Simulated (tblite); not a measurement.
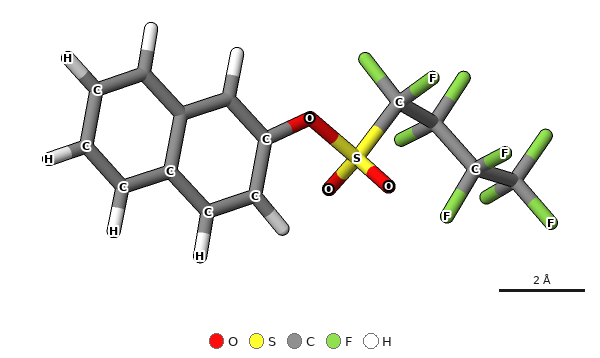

Fig. 1: The starting structure (stick view, seen at an oblique angle). Bond lengths as drawn: C–C 1.39 to 1.52 Å, C–F 1.34 to 1.38 Å, C–H 1.08 to 1.09 Å, C–O 1.37 Å, C–S 1.80 Å and O–S 1.45 to 1.63 Å.

## Run report: C14H7F9O3S, geometry relaxation

The run: geometry relaxation of C14H7F9O3S, SMILES O=S(=O)(Oc1ccc2ccccc2c1)C(F)(F)C(F)(F)C(F)(F)C(F)(F)F. Method and program: GFN2-xTB geometry optimisation, gas phase (tblite 0.8.0).

The input:
```
{"job": {"kind": "relax", "xc": "GFN2-xTB", "basis": "xTB"}, "charge": 0, "multiplicity": 1}
O     -1.228100     0.493700    -1.794100
S     -1.470200    -0.093500    -0.495300
O     -2.148700     0.644800     0.553700
O     -0.042000    -0.612000     0.105600
C      0.986300     0.231300     0.435400
C      0.942400     1.621200     0.348400
C      2.067300     2.378200     0.707200
C      3.247200     1.758100     1.157900
C      4.378400     2.500600     1.519500
C      5.534500     1.866600     1.963200
C      5.579800     0.477800     2.043300
C      4.462300    -0.279700     1.687600
C      3.285000     0.347200     1.246100
C      2.156500    -0.398500     0.874000
C     -2.235600    -1.710700    -0.674800
F     -2.670600    -2.204300     0.535300
F     -1.317400    -2.642400    -1.112000
C     -3.382900    -1.680200    -1.659300
F     -3.881300    -2.949700    -1.753000
F     -2.933200    -1.384400    -2.907100
C     -4.499700    -0.738700    -1.259800
F     -4.869600    -0.977000     0.026400
F     -4.066100     0.551500    -1.292000
C     -5.685800    -0.923200    -2.196100
F     -6.688100    -0.066400    -1.872100
F     -5.363000    -0.672500    -3.481600
F     -6.196900    -2.165900    -2.143400
H      0.062000     2.158700     0.016800
H      2.013500     3.461500     0.637400
H      4.361300     3.589100     1.464700
H      6.410100     2.458400     2.238800
H      6.484200    -0.015300     2.389500
H      4.519000    -1.361400     1.758300
H      2.181300    -1.485400     0.942500
```

The first line tells a small driver script what to run in tblite; the rest is the geometry in Å.

Hardware: 2 CPU threads, shared host.

Command:
```bash
OMP_NUM_THREADS=2 python <driver script> task.json out
```

Log:
```
step      E/eV     max force
  0   -2490.71032    3.852
  1   -2491.13513    1.566
  2   -2491.18110    0.517
  3   -2491.20085    0.420
  4   -2491.22055    0.531
  5   -2491.23143    0.332
  6   -2491.24044    0.190
  7   -2491.24756    0.257
  8   -2491.25412    0.226
  9   -2491.26001    0.195
 10   -2491.26415    0.166
 11   -2491.26732    0.124
 12   -2491.27033    0.137
 13   -2491.27331    0.117
 14   -2491.27593    0.124
 15   -2491.27795    0.077
 16   -2491.27874    0.051
 17   -2491.27984    0.057
 18   -2491.28015    0.054
 19   -2491.28078    0.069
 20   -2491.28135    0.118
 21   -2491.28180    0.063
 22   -2491.28225    0.041
 23   -2491.28268    0.063
 24   -2491.28317    0.089
 25   -2491.28374    0.079
 26   -2491.28418    0.039
 27   -2491.28449    0.035
 28   -2491.28475    0.058
 29   -2491.28505    0.065
 30   -2491.28532    0.042
 31   -2491.28549    0.027
 32   -2491.28559    0.027
 33   -2491.28570    0.037
 34   -2491.28584    0.033
 35   -2491.28600    0.025
 36   -2491.28618    0.029
 37   -2491.28639    0.037
 38   -2491.28662    0.043
 39   -2491.28688    0.030
 40   -2491.28713    0.031
 41   -2491.28740    0.033
 42   -2491.28766    0.043
 43   -2491.28791    0.033
 44   -2491.28816    0.029
 45   -2491.28849    0.033
 46   -2491.28899    0.066
 47   -2491.28970    0.083
 48   -2491.29059    0.065
 49   -2491.29156    0.064
 50   -2491.29258    0.063
 51   -2491.29371    0.091
 52   -2491.29485    0.089
 53   -2491.29564    0.071
 54   -2491.29554    0.136
 55   -2491.29667    0.062
 56   -2491.29707    0.054
 57   -2491.29811    0.044
 58   -2491.29855    0.049
 59   -2491.29922    0.055
 60   -2491.29986    0.051
 61   -2491.30077    0.050
 62   -2491.30133    0.048
 63   -2491.30190    0.044
 64   -2491.30251    0.058
 65   -2491.30329    0.059
 66   -2491.30411    0.064
 67   -2491.30493    0.062
 68   -2491.30562    0.054
 69   -2491.30626    0.049
 70   -2491.30679    0.042
 71   -2491.30722    0.040
 72   -2491.30750    0.035
 73   -2491.30772    0.026
 74   -2491.30789    0.023
 75   -2491.30803    0.024
 76   -2491.30814    0.020
```

Trajectory as extended XYZ (Å, eV, eV/Å), 6 of the 24 frames kept, from step=0 to step=76:
```
34
Properties=species:S:1:pos:R:3:forces:R:3 step=0 energy=-2490.71032
O    -1.2281    0.4937   -1.7941   -0.7640  -0.7850   1.4840
S    -1.4702   -0.0935   -0.4953    2.0750   3.0690   1.0550
O    -2.1487    0.6448    0.5537    0.5740  -1.0450  -1.6480
O    -0.0420   -0.6120    0.1056   -1.6720  -0.3640  -0.6040
C     0.9863    0.2313    0.4354    1.6120  -0.1960   0.5000
C     0.9424    1.6212    0.3484    0.8400   1.1690   0.2640
C     2.0673    2.3782    0.7072   -1.0980  -0.6380  -0.3280
C     3.2472    1.7581    1.1579   -0.2540   0.4410  -0.1060
C     4.3784    2.5006    1.5195    1.1510   0.0730   0.4440
C     5.5345    1.8666    1.9632   -0.5050   0.7980  -0.2630
C     5.5798    0.4778    2.0433   -0.7620  -0.8680  -0.1940
C     4.4623   -0.2797    1.6876    1.1990   0.3670   0.4180
C     3.2850    0.3472    1.2461    0.0310  -0.3920  -0.0450
C     2.1565   -0.3985    0.8740   -0.9310   0.0130  -0.2460
C    -2.2356   -1.7107   -0.6748    0.3010  -2.5640   0.7150
F    -2.6706   -2.2043    0.5353    0.4410   0.6900  -0.9970
F    -1.3174   -2.6424   -1.1120   -0.6150   0.9860   0.2940
C    -3.3829   -1.6802   -1.6593    0.3860  -1.1320  -0.9190
F    -3.8813   -2.9497   -1.7530    0.0540   0.3430  -0.0360
F    -2.9332   -1.3844   -2.9071   -0.1330  -0.0180   0.6130
C    -4.4997   -0.7387   -1.2598    0.1000   0.8100   0.9890
F    -4.8696   -0.9770    0.0264   -0.0260   0.0640  -0.6080
F    -4.0661    0.5515   -1.2920   -0.3290  -0.5780  -0.2330
C    -5.6858   -0.9232   -2.1961   -1.7640   0.3480  -0.9320
F    -6.6881   -0.0664   -1.8721    0.7150  -0.6460  -0.2210
F    -5.3630   -0.6725   -3.4816   -0.1420  -0.1630   0.8690
F    -6.1969   -2.1659   -2.1434    0.2790   0.7740   0.0380
H     0.0620    2.1587    0.0168   -0.0040  -0.3590   0.0010
H     2.0135    3.4615    0.6374    0.0590  -0.2880   0.0240
H     4.3613    3.5891    1.4647   -0.0870  -0.3370  -0.0310
H     6.4101    2.4584    2.2388   -0.3400  -0.2160  -0.0940
H     6.4842   -0.0153    2.3895   -0.2200   0.0850  -0.0950
H     4.5190   -1.3614    1.7583   -0.1230   0.2060  -0.0500
H     2.1813   -1.4854    0.9425   -0.0450   0.3530  -0.0560
34
Properties=species:S:1:pos:R:3:forces:R:3 step=5 energy=-2491.23143
O    -1.2604    0.4913   -1.7608    0.0750   0.0740   0.0120
S    -1.3949   -0.0455   -0.4566   -0.1750  -0.0550  -0.2770
O    -2.1486    0.6439    0.5193   -0.0520   0.1210   0.2270
O    -0.0502   -0.5990    0.1051    0.0150  -0.0820   0.0440
C     1.0223    0.2325    0.4427    0.1370   0.0070   0.0750
C     0.9567    1.6309    0.3543    0.0320   0.0470  -0.0020
C     2.0563    2.3684    0.7067   -0.0250   0.0290  -0.0100
C     3.2468    1.7611    1.1578   -0.0390   0.0110  -0.0150
C     4.3894    2.5024    1.5261   -0.0130   0.0220  -0.0160
C     5.5233    1.8717    1.9560   -0.0390   0.0620  -0.0040
C     5.5673    0.4736    2.0414   -0.0370  -0.0640  -0.0190
C     4.4777   -0.2744    1.6934    0.0110  -0.0180  -0.0030
C     3.2937    0.3457    1.2436   -0.0060  -0.0430   0.0180
C     2.1545   -0.3993    0.8788    0.0820  -0.0420   0.0010
C    -2.2076   -1.7427   -0.6670    0.0060  -0.1630   0.0120
F    -2.6499   -2.1800    0.5245    0.2010   0.0730   0.0080
F    -1.2960   -2.6293   -1.1061    0.0840   0.1190   0.0980
C    -3.3713   -1.7188   -1.6656   -0.0100   0.0090  -0.0340
F    -3.8967   -2.9629   -1.7735    0.1000   0.0660  -0.0320
F    -2.9270   -1.3850   -2.8873    0.0540  -0.0620   0.0280
C    -4.4999   -0.7382   -1.2541   -0.0720   0.0010   0.0380
F    -4.8855   -0.9741    0.0100   -0.0600   0.0080  -0.0160
F    -4.0826    0.5366   -1.3153    0.0070  -0.0660  -0.1010
C    -5.7224   -0.9049   -2.2039   -0.1310  -0.0310  -0.0770
F    -6.6992   -0.0691   -1.8802    0.0290   0.0200  -0.0070
F    -5.3726   -0.6719   -3.4632   -0.0650   0.0710  -0.0020
F    -6.2055   -2.1403   -2.1404   -0.1480   0.0230   0.0300
H     0.0564    2.1209    0.0148   -0.0330  -0.1530  -0.0140
H     2.0162    3.4445    0.6385    0.0130   0.0320   0.0100
H     4.3563    3.5789    1.4619   -0.0290   0.0420  -0.0130
H     6.3923    2.4459    2.2344    0.0410   0.0330   0.0130
H     6.4684   -0.0092    2.3825    0.0600  -0.0210   0.0230
H     4.5113   -1.3508    1.7558   -0.0200  -0.0420   0.0020
H     2.1735   -1.4755    0.9372    0.0050  -0.0250   0.0030
34
Properties=species:S:1:pos:R:3:forces:R:3 step=13 energy=-2491.27331
O    -1.2452    0.5333   -1.7503    0.0080   0.0480   0.0340
S    -1.3984   -0.0236   -0.4567   -0.0550  -0.0170  -0.0390
O    -2.1465    0.6524    0.5366   -0.0460   0.0930   0.0340
O    -0.0574   -0.5963    0.1112    0.0550  -0.0530   0.0250
C     1.0297    0.2167    0.4497    0.0980   0.0160   0.0270
C     0.9616    1.6153    0.3565   -0.0220   0.0050  -0.0120
C     2.0519    2.3684    0.7044    0.0150  -0.0240   0.0170
C     3.2436    1.7590    1.1569   -0.0200  -0.0410  -0.0130
C     4.3858    2.5047    1.5240   -0.0650  -0.0090  -0.0220
C     5.5205    1.8754    1.9556    0.0030  -0.0060   0.0000
C     5.5712    0.4739    2.0418   -0.0460   0.0080  -0.0140
C     4.4825   -0.2775    1.6943    0.0060   0.0100   0.0000
C     3.2959    0.3407    1.2443    0.0200   0.0100   0.0090
C     2.1628   -0.4161    0.8799    0.0690  -0.0070   0.0290
C    -2.1920   -1.7303   -0.6578   -0.0520  -0.0800  -0.0510
F    -2.5756   -2.1556    0.5549   -0.0250   0.0650  -0.0330
F    -1.2504   -2.5863   -1.0891    0.0040   0.0460  -0.0510
C    -3.3657   -1.7368   -1.6592   -0.0170   0.0190   0.0180
F    -3.8771   -2.9813   -1.7921    0.0690   0.0170   0.0500
F    -2.8992   -1.3939   -2.8723    0.0050  -0.0180   0.0370
C    -4.5158   -0.7611   -1.2728   -0.0230   0.0040   0.0060
F    -4.9088   -0.9672   -0.0067    0.0130  -0.0350   0.0100
F    -4.0852    0.5086   -1.3611    0.0170  -0.0160  -0.0370
C    -5.7578   -0.9056   -2.2122   -0.0190   0.0020  -0.0370
F    -6.7050   -0.0416   -1.8719    0.0540   0.0080   0.0420
F    -5.4177   -0.6640   -3.4715   -0.0240  -0.0240  -0.0340
F    -6.2813   -2.1237   -2.1475   -0.0070   0.0110   0.0120
H     0.0416    2.0586    0.0079    0.0200   0.0500   0.0090
H     2.0167    3.4486    0.6406   -0.0400  -0.1090  -0.0150
H     4.3431    3.5831    1.4558    0.0130  -0.0460   0.0080
H     6.3900    2.4520    2.2346   -0.0080   0.0020  -0.0030
H     6.4779   -0.0032    2.3852   -0.0300   0.0130  -0.0110
H     4.5081   -1.3563    1.7569    0.0270   0.0390   0.0060
H     2.1883   -1.4930    0.9410    0.0030   0.0180   0.0000
34
Properties=species:S:1:pos:R:3:forces:R:3 step=42 energy=-2491.28766
O    -1.1942    0.5922   -1.7140    0.0140  -0.0130  -0.0150
S    -1.3946    0.0073   -0.4395   -0.0370  -0.0150  -0.0160
O    -2.1653    0.6816    0.5392    0.0040  -0.0080   0.0100
O    -0.0775   -0.6062    0.1587    0.0140  -0.0050   0.0220
C     1.0284    0.1892    0.4784    0.0140   0.0190   0.0010
C     0.9549    1.5866    0.3769    0.0030   0.0110   0.0050
C     2.0462    2.3423    0.7054   -0.0050  -0.0060   0.0060
C     3.2408    1.7397    1.1526   -0.0010   0.0000  -0.0010
C     4.3741    2.4982    1.5137   -0.0080   0.0050   0.0050
C     5.5143    1.8850    1.9519    0.0040  -0.0030  -0.0170
C     5.5765    0.4855    2.0401   -0.0090  -0.0120  -0.0010
C     4.4969   -0.2791    1.6952   -0.0110  -0.0040   0.0030
C     3.3020    0.3234    1.2477   -0.0010   0.0080  -0.0040
C     2.1688   -0.4408    0.8961    0.0130   0.0090   0.0110
C    -2.1828   -1.6966   -0.6883   -0.0040  -0.0080  -0.0150
F    -2.5411   -2.1401    0.5252   -0.0090  -0.0100  -0.0320
F    -1.2241   -2.5174   -1.1501   -0.0010   0.0010   0.0150
C    -3.3650   -1.7377   -1.6751   -0.0030   0.0050  -0.0060
F    -3.8563   -2.9927   -1.7676   -0.0050   0.0090   0.0070
F    -2.9085   -1.4195   -2.8984   -0.0080   0.0110  -0.0020
C    -4.5159   -0.7640   -1.3005    0.0000   0.0060   0.0070
F    -4.8905   -0.9505   -0.0253    0.0150   0.0040   0.0080
F    -4.0786    0.5017   -1.4198    0.0110   0.0010   0.0000
C    -5.7802   -0.9119   -2.2088   -0.0070  -0.0020  -0.0040
F    -6.6827   -0.0005   -1.8714    0.0040   0.0090  -0.0060
F    -5.4743   -0.7371   -3.4874    0.0020  -0.0080  -0.0040
F    -6.3413   -2.1072   -2.0764    0.0180  -0.0120   0.0220
H     0.0342    2.0370    0.0411   -0.0060  -0.0010  -0.0010
H     1.9991    3.4185    0.6281    0.0110  -0.0140   0.0090
H     4.3217    3.5744    1.4414   -0.0030   0.0080  -0.0020
H     6.3764    2.4717    2.2306    0.0050   0.0030   0.0010
H     6.4865    0.0175    2.3841    0.0050  -0.0040   0.0030
H     4.5409   -1.3559    1.7632    0.0010   0.0000  -0.0010
H     2.2030   -1.5169    0.9639   -0.0210   0.0150  -0.0080
34
Properties=species:S:1:pos:R:3:forces:R:3 step=66 energy=-2491.30411
O    -1.0632    0.5587   -1.6906    0.0090  -0.0170  -0.0270
S    -1.3928   -0.0221   -0.4414    0.0210   0.0440   0.0080
O    -2.2691    0.6525    0.4437    0.0070  -0.0070   0.0310
O    -0.1356   -0.6076    0.3020   -0.0210  -0.0150  -0.0210
C     0.9865    0.1879    0.5721   -0.0160  -0.0240   0.0120
C     0.9111    1.5845    0.4709   -0.0010  -0.0050  -0.0030
C     2.0158    2.3373    0.7573    0.0040   0.0220   0.0120
C     3.2238    1.7386    1.1713    0.0120   0.0010   0.0080
C     4.3691    2.4981    1.4948    0.0090  -0.0100  -0.0120
C     5.5193    1.8843    1.9079   -0.0180  -0.0200   0.0170
C     5.5750    0.4840    2.0130    0.0110   0.0080  -0.0120
C     4.4858   -0.2811    1.6990    0.0150   0.0180   0.0150
C     3.2830    0.3234    1.2756    0.0140  -0.0040   0.0010
C     2.1392   -0.4390    0.9586    0.0030  -0.0170  -0.0110
C    -2.1499   -1.7208   -0.7847    0.0390   0.0160   0.0120
F    -2.4917   -2.2647    0.3912   -0.0070   0.0050   0.0120
F    -1.1773   -2.4806   -1.3134    0.0340  -0.0250   0.0120
C    -3.3433   -1.7003   -1.7556    0.0100  -0.0110  -0.0240
F    -3.8917   -2.9313   -1.8578    0.0270  -0.0290  -0.0120
F    -2.8948   -1.3803   -2.9797    0.0150   0.0160  -0.0310
C    -4.4504   -0.6902   -1.3507   -0.0330  -0.0150  -0.0070
F    -4.6981   -0.7768   -0.0349   -0.0400   0.0440   0.0030
F    -4.0347    0.5578   -1.6199   -0.0080  -0.0100   0.0000
C    -5.7894   -0.9377   -2.1235   -0.0230  -0.0190  -0.0020
F    -6.6188    0.0812   -1.9496    0.0220   0.0050   0.0010
F    -5.5751   -1.0768   -3.4272   -0.0050   0.0050   0.0550
F    -6.3938   -2.0354   -1.6834    0.0200   0.0260  -0.0030
H    -0.0204    2.0349    0.1681   -0.0130   0.0120  -0.0070
H     1.9683    3.4115    0.6752    0.0050   0.0470   0.0060
H     4.3181    3.5743    1.4108    0.0000  -0.0230   0.0050
H     6.3921    2.4703    2.1616   -0.0500  -0.0340  -0.0220
H     6.4898    0.0148    2.3450   -0.0100   0.0120  -0.0130
H     4.5284   -1.3582    1.7759   -0.0030   0.0320   0.0010
H     2.1769   -1.5138    1.0295   -0.0280  -0.0260  -0.0020
34
Properties=species:S:1:pos:R:3:forces:R:3 step=76 energy=-2491.30814
O    -1.0583    0.5593   -1.6997    0.0190  -0.0030  -0.0050
S    -1.3898   -0.0179   -0.4494   -0.0130   0.0110  -0.0070
O    -2.2675    0.6556    0.4348   -0.0080   0.0130   0.0070
O    -0.1401   -0.6072    0.2983    0.0060  -0.0130  -0.0080
C     0.9776    0.1885    0.5794    0.0050  -0.0020   0.0070
C     0.8999    1.5860    0.4830    0.0030   0.0010  -0.0070
C     2.0036    2.3400    0.7712    0.0010  -0.0010   0.0060
C     3.2122    1.7370    1.1789    0.0010  -0.0020   0.0030
C     4.3614    2.4932    1.4933   -0.0020   0.0000  -0.0040
C     5.5136    1.8776    1.8960   -0.0070   0.0000   0.0080
C     5.5701    0.4789    2.0035    0.0010  -0.0010  -0.0110
C     4.4758   -0.2832    1.7018    0.0030  -0.0020   0.0020
C     3.2717    0.3213    1.2831    0.0080   0.0010   0.0020
C     2.1282   -0.4417    0.9656    0.0110   0.0020   0.0020
C    -2.1381   -1.7196   -0.7909   -0.0090  -0.0030   0.0060
F    -2.4993   -2.2536    0.3844    0.0050  -0.0020   0.0100
F    -1.1594   -2.4871   -1.2979   -0.0090   0.0050   0.0020
C    -3.3233   -1.6983   -1.7726    0.0000   0.0000  -0.0020
F    -3.8628   -2.9316   -1.8933   -0.0030   0.0050   0.0040
F    -2.8712   -1.3622   -2.9917   -0.0010   0.0130   0.0000
C    -4.4336   -0.6894   -1.3612   -0.0020  -0.0060  -0.0020
F    -4.6691   -0.7499   -0.0415    0.0030  -0.0040  -0.0080
F    -4.0232    0.5557   -1.6539    0.0050  -0.0120  -0.0050
C    -5.7862   -0.9433   -2.1041   -0.0070  -0.0010  -0.0010
F    -6.5947    0.0947   -1.9446   -0.0070  -0.0040  -0.0060
F    -5.5993   -1.1240   -3.4057    0.0020  -0.0050   0.0120
F    -6.3964   -2.0175   -1.6184    0.0100   0.0020  -0.0050
H    -0.0330    2.0345    0.1801    0.0010   0.0100   0.0020
H     1.9571    3.4158    0.6929    0.0040   0.0000   0.0070
H     4.3137    3.5691    1.4110   -0.0090  -0.0020  -0.0020
H     6.3885    2.4627    2.1375   -0.0030  -0.0030  -0.0040
H     6.4881    0.0106    2.3256   -0.0050  -0.0030  -0.0020
H     4.5155   -1.3593    1.7820    0.0010   0.0000  -0.0020
H     2.1600   -1.5175    1.0333   -0.0050   0.0020  -0.0010
```

Summary:

- outcome: converged
- total energy: −2491.3081 eV
- HOMO: −11.05 eV
- LUMO: −7.84 eV
- point group: C1
- dipole moment: 5.73 D
- wall time: 1.7 s (CPU time 2.3 s)
- peak memory: 0.18 GiB

Hardware: 2 threads of Arm Neoverse V1. The machine was shared with other jobs.
